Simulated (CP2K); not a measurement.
**C2H6CuFS (Cu(SMe2)F): GFN2-xTB**

What is the vertical electron affinity of C2H6CuFS (Cu(SMe2)F) at GFN2-xTB? The job is set up through an ASE script.

The results are computed with CP2K 2026.2.

4 further runs of the same task are left out: 4 set aside as unsound or not needed.

### 1 The molecule

The species is C2H6CuFS (11 atoms), meant as a singlet with charge 0. SMILES: `C[S](C)->[Cu][F]`. The shape comes from GFN2-xTB, which is rough for such elements, and wasn't checked as a minimum. This is one conformer, not always the lowest.

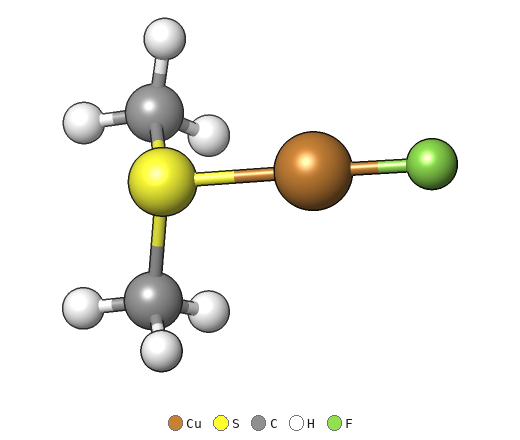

Viewed from a chosen angle; copper orange, sulfur yellow, carbon grey, hydrogen white, fluorine green.

### 2 Energy and gradient at GFN2-xTB

Input file molecule.xyz:

```xyz
11

Cu     0.963430    -0.306300    -1.937290
S      0.877290    -0.273510     0.247460
C     -0.615570    -1.256090     0.617720
C      0.207970     1.386010     0.607410
H     -1.447350    -0.915350     0.009850
H     -0.841880    -1.154730     1.675780
H     -0.383430    -2.290040     0.386090
H     -0.682290     1.566720     0.014040
H     -0.015740     1.445180     1.669200
H      0.979000     2.104870     0.350870
F      0.958580    -0.306750    -3.641120
```

Input file job.py:

```python
import numpy as np
from ase.io import read
from ase.calculators.cp2k import CP2K

atoms = read("molecule.xyz")
atoms.set_cell([12.4, 14.4, 15.3])
atoms.center()
inp = """
&FORCE_EVAL
 METHOD QS
 &DFT
  &QS
   METHOD XTB
   EPS_DEFAULT 1.0E-10
   &XTB
    GFN_TYPE TBLITE
    &TBLITE
     METHOD GFN2
    &END TBLITE
    CHECK_ATOMIC_CHARGES F
   &END XTB
  &END QS
  &POISSON
   PERIODIC NONE
   POISSON_SOLVER ANALYTIC
  &END POISSON
  &SCF
   SCF_GUESS ATOMIC
   EPS_SCF 1.0E-07
   MAX_SCF 150
   ADDED_MOS 2
   &DIAGONALIZATION
    ALGORITHM STANDARD
   &END DIAGONALIZATION
   &MIXING
    METHOD DIRECT_P_MIXING
    ALPHA 0.4
   &END MIXING
   &SMEAR ON
    METHOD FERMI_DIRAC
    ELECTRONIC_TEMPERATURE [K] 300
   &END SMEAR
  &END SCF
  &PRINT
   &MOMENTS
    PERIODIC F
    REFERENCE COM
    MAX_MOMENT 1
   &END MOMENTS
   &MO ON
    ENERGIES T
    OCCUPATION_NUMBERS T
    NDIGITS 6
    &EACH
     QS_SCF 0
    &END EACH
    ADD_LAST NUMERIC
   &END MO
   &HIRSHFELD OFF
   &END HIRSHFELD
  &END PRINT
 &END DFT
 &SUBSYS
 &END SUBSYS
&END FORCE_EVAL
"""
calculator = CP2K(command="cp2k.psmp -s", label="mol", inp=inp, basis_set=None, basis_set_file=None, potential_file=None, pseudo_potential=None, xc=None, cutoff=None, max_scf=None, charge=None, uks=False,
            force_eval_method=None, print_level="LOW", poisson_solver=None, stress_tensor=False)
atoms.calc = calculator
print("E / eV:", round(atoms.get_potential_energy(), 6))
forces = atoms.get_forces()
print(np.array2string(forces, precision=5, suppress_small=True))
print("largest force / (eV/A): %.4f" % np.linalg.norm(forces, axis=1).max())
```

Started as:

```console
$ OMP_NUM_THREADS=1 python job.py
```

Output:

```text
E / eV: -523.552262
[[ 0.00155 -0.00124 -0.29359]
 [-0.0191   0.00922  0.15694]
 [-0.02769 -0.01424  0.00423]
 [-0.00593  0.03257  0.00402]
 [ 0.00239 -0.00281 -0.00036]
 [ 0.02151  0.01068 -0.00856]
 [ 0.0051  -0.00988 -0.00268]
 [ 0.00273 -0.00098 -0.00431]
 [ 0.00927 -0.02171 -0.00773]
 [ 0.00565  0.00009  0.00027]
 [ 0.00453 -0.0017   0.15176]]
largest force / (eV/A): 0.2936
```

mol.out:

```text
CP2K| version string:                                       CP2K version 2026.2
 CP2K| Input file name                                                   mol.inp

 GLOBAL| Basis set file name                                           BASIS_SET
 GLOBAL| Potential file name                                           POTENTIAL
 GLOBAL| Coordinate file name                                      __STD_INPUT__
 GLOBAL| Method name                                                        CP2K
 GLOBAL| Project name                                                        mol
 GLOBAL| Run type                                                   ENERGY_FORCE
 GLOBAL| FFT library                                                       FFTW3
 GLOBAL| Diagonalization library                                       ScaLAPACK
 GLOBAL| Global print level                                                  LOW
 GLOBAL| Total number of message passing processes                             1
 GLOBAL| Number of threads for this process                                    1
 GLOBAL| CPU model name                                                  UNKNOWN

 GENERATE|  Preliminary Number of Bonds generated:                             0
 GENERATE|  Achieved consistency in connectivity generation.

 *** WARNING in qs_kind_types.F:2330 :: Information provided in the input ***
 *** file regarding BASIS for KIND <Cu> will be ignored!                  ***

 *** WARNING in qs_kind_types.F:2330 :: Information provided in the input ***
 *** file regarding BASIS for KIND <S> will be ignored!                   ***

 *** WARNING in qs_kind_types.F:2330 :: Information provided in the input ***
 *** file regarding BASIS for KIND <C> will be ignored!                   ***

 *** WARNING in qs_kind_types.F:2330 :: Information provided in the input ***
 *** file regarding BASIS for KIND <H> will be ignored!                   ***

 *** WARNING in qs_kind_types.F:2330 :: Information provided in the input ***
[... 78 lines left out ...]
  *** SCF run converged in    16 steps ***
[... 2 lines left out ...]
  Repulsive potential energy:                                   0.12490606960974
[... 1 line left out ...]
  Self-consistent dispersion energy:                           -0.00640065855936
[... 2 lines left out ...]
  Electronic entropic energy:                                  -0.00000000000000
[... 2 lines left out ...]
  Total energy:                                               -19.24019243186525
[... 2 lines left out ...]
 TB_DIPOLE| Dipole type                                             non-periodic
[... 1 line left out ...]
 TB_DIPOLE| Moment [a.u.]          -0.87206884       0.27779382       3.00197513
[... 1 line left out ...]
 TB_DIPOLE| Derivative [a.u.]       0.00000000       0.00000000       0.00000000
[... 13 lines left out ...]
 ENERGY| Total FORCE_EVAL ( QS ) energy [hartree]            -19.240192431865250

 -------------------------------------------------------------------------------
 -                                                                             -
 -                                T I M I N G                                  -
 -                                                                             -
 -------------------------------------------------------------------------------
 SUBROUTINE                       CALLS  ASD         SELF TIME        TOTAL TIME
                                MAXIMUM       AVERAGE  MAXIMUM  AVERAGE  MAXIMUM
 CP2K                                 1  1.0    0.081    0.081    0.164    0.164
 qs_forces                            1  2.0    0.000    0.000    0.066    0.066
 qs_energies                          1  3.0    0.000    0.000    0.060    0.060
 scf_env_do_scf                       1  4.0    0.000    0.000    0.053    0.053
 scf_env_do_scf_inner_loop           16  5.0    0.007    0.007    0.053    0.053
 qs_scf_new_mos                      16  6.0    0.000    0.000    0.033    0.033
 cp_dbcsr_plus_fm_fm_t               18  7.9    0.000    0.000    0.019    0.019
 calculate_dm_sparse                 17  7.0    0.000    0.000    0.018    0.018
 dbcsr_multiply_generic              18  8.9    0.001    0.001    0.014    0.014
 rebuild_ks_matrix                   17  6.8    0.000    0.000    0.011    0.011
 build_tblite_ks_matrix              17  7.8    0.011    0.011    0.011    0.011
 read_input                           1  2.0    0.006    0.006    0.011    0.011
 qs_ks_update_qs_env                 16  6.0    0.000    0.000    0.010    0.010
 copy_dbcsr_to_fm                    33  7.4    0.000    0.000    0.007    0.007
 dbcsr_complete_redistribute         69  9.2    0.004    0.004    0.007    0.007
 -------------------------------------------------------------------------------

 -------------------------------------------------------------------------------
```

Wall time 1.4 s (1 thread of Arm Neoverse N1, shared host); peak memory 0.14 GiB.

### 3 The doublet anion at the same level

molecule.xyz is that of step 2.

Input file run.py:

```python
import numpy as np
from ase.io import read
from ase.calculators.cp2k import CP2K

atoms = read("molecule.xyz")
atoms.set_cell([12.4, 14.4, 15.3])
atoms.center()
cp2k_input = """
&FORCE_EVAL
  METHOD QUICKSTEP
  &DFT
    CHARGE -1
    MULTIPLICITY 2
    UNRESTRICTED_KOHN_SHAM T
    &QS
      METHOD XTB
      EPS_DEFAULT 1.0E-10
      &XTB
        GFN_TYPE TBLITE
        &TBLITE
          METHOD GFN2
        &END TBLITE
        CHECK_ATOMIC_CHARGES F
      &END XTB
    &END QS
    # no periodic images
    &POISSON
      PERIODIC NONE
      POISSON_SOLVER ANALYTIC
    &END POISSON
    # SCF settings
    &SCF
      SCF_GUESS ATOMIC
      EPS_SCF 1.0E-07
      MAX_SCF 150
      ADDED_MOS 8
      &DIAGONALIZATION
        ALGORITHM STANDARD
      &END DIAGONALIZATION
      &MIXING
        METHOD DIRECT_P_MIXING
        ALPHA 0.4
      &END MIXING
      &SMEAR ON
        METHOD FERMI_DIRAC
        ELECTRONIC_TEMPERATURE [K] 300
      &END SMEAR
    &END SCF
    # extra output
    &PRINT
      &MOMENTS
        PERIODIC F
        REFERENCE COM
        MAX_MOMENT 1
      &END MOMENTS
      &MO ON
        ENERGIES T
        OCCUPATION_NUMBERS T
        NDIGITS 6
        &EACH
          QS_SCF 0
        &END EACH
        ADD_LAST NUMERIC
      &END MO
      &HIRSHFELD OFF
      &END HIRSHFELD
    &END PRINT
  &END DFT
  # structure
  &SUBSYS
  &END SUBSYS
&END FORCE_EVAL
"""
calc = CP2K(command="cp2k.psmp -s", label="calc", inp=cp2k_input, basis_set=None, basis_set_file=None, potential_file=None, pseudo_potential=None, xc=None, cutoff=None, max_scf=None, charge=None, uks=False,
            force_eval_method=None, print_level="LOW", poisson_solver=None, stress_tensor=False)
atoms.calc = calc
print("E / eV:", round(atoms.get_potential_energy(), 6))
forces = atoms.get_forces()
print(np.array2string(forces, precision=5, suppress_small=True))
print("largest force / (eV/A): %.4f" % np.linalg.norm(forces, axis=1).max())
```

Started as:

```console
$ OMP_NUM_THREADS=1 python run.py
```

Output:

```text
E / eV: -527.520182
[[-0.11496  0.03735  0.64159]
 [ 4.8237  -1.50572 -1.45662]
 [-1.94812  0.17592  0.46843]
 [-1.69363  0.96959  0.4643 ]
 [-0.46999 -0.10287  0.02726]
 [-0.27805 -0.08541  0.19617]
 [ 0.13376  0.11043 -0.03041]
 [-0.33593  0.35375  0.02447]
 [-0.17531  0.22468  0.19294]
 [ 0.04363 -0.17153 -0.02524]
 [ 0.01491 -0.00619 -0.50289]]
largest force / (eV/A): 5.2590
```

calc.out:

```text
CP2K| version string:                                       CP2K version 2026.2
 CP2K| Input file name                                                  calc.inp

 GLOBAL| Basis set file name                                           BASIS_SET
 GLOBAL| Potential file name                                           POTENTIAL
 GLOBAL| Coordinate file name                                      __STD_INPUT__
 GLOBAL| Method name                                                        CP2K
 GLOBAL| Project name                                                       calc
 GLOBAL| Run type                                                   ENERGY_FORCE
 GLOBAL| FFT library                                                       FFTW3
 GLOBAL| Diagonalization library                                       ScaLAPACK
 GLOBAL| Global print level                                                  LOW
 GLOBAL| Total number of message passing processes                             1
 GLOBAL| Number of threads for this process                                    1
 GLOBAL| CPU model name                                                  UNKNOWN

 GENERATE|  Preliminary Number of Bonds generated:                             0
 GENERATE|  Achieved consistency in connectivity generation.

 *** WARNING in qs_kind_types.F:2330 :: Information provided in the input ***
 *** file regarding BASIS for KIND <Cu> will be ignored!                  ***

 *** WARNING in qs_kind_types.F:2330 :: Information provided in the input ***
 *** file regarding BASIS for KIND <S> will be ignored!                   ***

 *** WARNING in qs_kind_types.F:2330 :: Information provided in the input ***
 *** file regarding BASIS for KIND <C> will be ignored!                   ***

 *** WARNING in qs_kind_types.F:2330 :: Information provided in the input ***
 *** file regarding BASIS for KIND <H> will be ignored!                   ***

 *** WARNING in qs_kind_types.F:2330 :: Information provided in the input ***
[... 85 lines left out ...]
  *** SCF run converged in    15 steps ***
[... 2 lines left out ...]
  Repulsive potential energy:                                   0.12490606960974
[... 1 line left out ...]
  Self-consistent dispersion energy:                           -0.00760104125333
[... 2 lines left out ...]
  Electronic entropic energy:                                  -0.00000544644511
[... 2 lines left out ...]
  Total energy:                                               -19.38601082728945
[... 2 lines left out ...]
 TB_DIPOLE| Dipole type                                             non-periodic
[... 1 line left out ...]
 TB_DIPOLE| Moment [a.u.]          -0.11876304       0.03615910       0.53209256
[... 1 line left out ...]
 TB_DIPOLE| Derivative [a.u.]       0.00000000       0.00000000       0.00000000
[... 23 lines left out ...]
 ENERGY| Total FORCE_EVAL ( QS ) energy [hartree]            -19.386010827289446

 -------------------------------------------------------------------------------
 -                                                                             -
 -                                T I M I N G                                  -
 -                                                                             -
 -------------------------------------------------------------------------------
 SUBROUTINE                       CALLS  ASD         SELF TIME        TOTAL TIME
                                MAXIMUM       AVERAGE  MAXIMUM  AVERAGE  MAXIMUM
 CP2K                                 1  1.0    0.090    0.090    0.214    0.214
 qs_forces                            1  2.0    0.000    0.000    0.104    0.104
 qs_energies                          1  3.0    0.000    0.000    0.098    0.098
 scf_env_do_scf                       1  4.0    0.000    0.000    0.088    0.088
 scf_env_do_scf_inner_loop           15  5.0    0.010    0.010    0.088    0.088
 qs_scf_new_mos                      15  6.0    0.000    0.000    0.058    0.058
 cp_dbcsr_plus_fm_fm_t               34  7.9    0.001    0.001    0.033    0.033
 calculate_dm_sparse                 32  7.0    0.000    0.000    0.031    0.031
 dbcsr_multiply_generic              34  8.9    0.002    0.002    0.025    0.025
 rebuild_ks_matrix                   16  6.8    0.000    0.000    0.017    0.017
 build_tblite_ks_matrix              16  7.8    0.015    0.015    0.017    0.017
 qs_ks_update_qs_env                 15  6.0    0.000    0.000    0.015    0.015
 copy_dbcsr_to_fm                    60  7.4    0.001    0.001    0.013    0.013
 make_m2s                            68  9.9    0.001    0.001    0.012    0.012
 read_input                           1  2.0    0.008    0.008    0.012    0.012
 -------------------------------------------------------------------------------

 -------------------------------------------------------------------------------
```

It took 1.5 s on 1 thread of Arm Neoverse N1, shared host; peak memory 0.14 GiB.

### 4 Summary of results

Level: GFN2-xTB.

| quantity | value |
| --- | --- |
| singlet C2H6CuFS: total energy | -19.24019 Eh |
| singlet C2H6CuFS: dipole moment (from atomic charges alone) | 7.98 D |
| singlet C2H6CuFS: HOMO energy | -9.83 eV |
| singlet C2H6CuFS: LUMO energy | -6.83 eV |
| singlet C2H6CuFS: HOMO–LUMO gap | 3.00 eV |
| doublet anion: total energy | -19.38601 Eh |
| doublet anion: HOMO energy (highest over α and β) | -1.14 eV |
| doublet anion: LUMO energy (lowest over α and β) | -0.72 eV |
| vertical electron affinity (to the doublet anion) | 3.968 eV |

What this shows: At fixed nuclei the extra electron is bound by 3.97 eV (383 kJ/mol). A minimal valence basis can't be trusted even for the sign of an electron affinity. xTB total energies overstate such differences by several eV unless an empirical shift is taken off; none is applied here. The dipole (singlet C2H6CuFS) comes from point charges on the atoms alone, without atomic dipoles, so it is partial.
